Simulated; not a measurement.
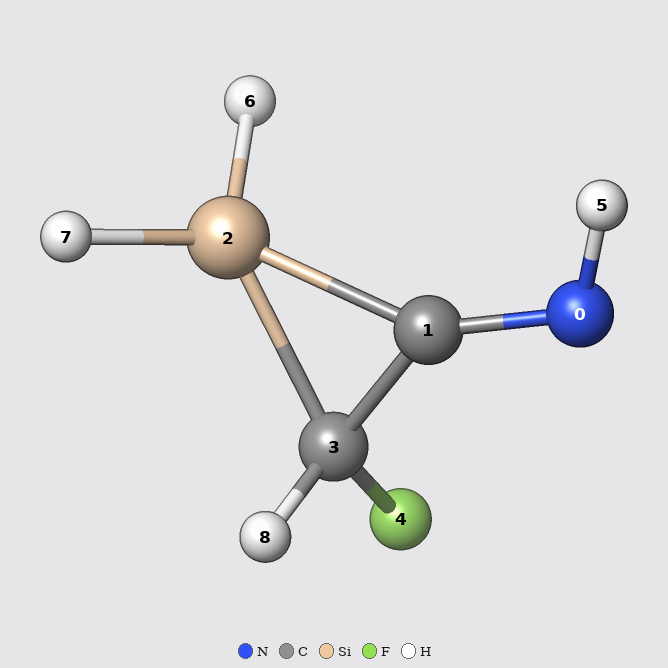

The structure as it stands in the input. Atoms are numbered from 0, in the order of the input.

Input file:

```yaml
crystal:
  periodic: [false, false, false]
  atoms:
    - {symbol: N, position_ang: [-0.318948, 1.477831, -1.283416]}
    - {symbol: C, position_ang: [-0.249800, 0.436707, -0.581083]}
    - {symbol: Si, position_ang: [0.773782, -0.941656, 0.172492]}
    - {symbol: C, position_ang: [-0.705293, 0.086905, 0.780097]}
    - {symbol: F, position_ang: [-0.813925, 1.014055, 1.766135]}
    - {symbol: H, position_ang: [0.253553, 1.396715, -2.123844]}
    - {symbol: H, position_ang: [2.163172, -0.547189, 0.490060]}
    - {symbol: H, position_ang: [0.569461, -2.400909, 0.017072]}
    - {symbol: H, position_ang: [-1.583602, -0.568759, 0.745487]}
basis:
  gaussian: {orbitals: def2-SVP}
hamiltonian: {xc: {name: revPBE}}
md: {timestep: 0.5 fs, n_steps: 20, ensemble: nve, temperature: 1000, initial_velocities: maxwell_boltzmann, seed: 602}
```

Command:

```sh
dft run in.yaml --threads 2 --pin off --events-out ev --progress --plain --max-ram 4352MiB
```

Result (its end):

```
mean field -14209.52231689 eV, -522.1903135856 hartree, gradient 2.1e-5 eV, S^2 0.000000; 1 other end points of the search recorded, 0 dependent functions left out
the calculation of the forces begins
reference -14209.52235418 eV, -522.1903149559 hartree; 23, 23 occupied and 71, 71 virtual orbitals, 1064 factors
md step    20: t =    10.00 fs  T =   372.3 K  F+E_penalty+E_count = -14209.52231689 eV  E_kin = 0.336870 eV  conserved = -14209.18544650 eV  (33 SCF iters)
Total energy: -14209.52235418 eV, -522.1903149559 hartree
Atom 0 at    -0.302505     1.520962    -1.218238 Å, force    -1.028055    -0.986322     0.604563 eV/Å
Atom 1 at    -0.284514     0.399629    -0.553012 Å, force    -0.345005     1.281269    -2.227581 eV/Å
Atom 2 at     0.792326    -0.940902     0.214314 Å, force     0.847676     0.127876    -0.684443 eV/Å
Atom 3 at    -0.783278     0.079999     0.725949 Å, force     1.706361     0.416844     1.739964 eV/Å
Atom 4 at    -0.769574     1.009873     1.694212 Å, force    -0.607947     0.842049     1.227835 eV/Å
Atom 5 at     0.042235     1.251317    -2.132660 Å, force     1.254730     0.414468    -0.899772 eV/Å
Atom 6 at     2.259340    -0.430126     0.248939 Å, force    -0.817947    -0.461593     0.128111 eV/Å
Atom 7 at     0.410569    -2.298359    -0.204117 Å, force     0.277707    -0.718891     0.087851 eV/Å
Atom 8 at    -1.547754    -0.660394     0.811957 Å, force    -1.287519    -0.915700     0.023472 eV/Å
Dipole moment:     0.190939    -0.589002    -0.046084 e Å
```

Self-consistency was reached.

Cost: the calculation behind this (9 atoms in its input) needed 21 s (wall time) on 2 threads of Intel Xeon 6975P-C. The host was shared, and the program was a development build.
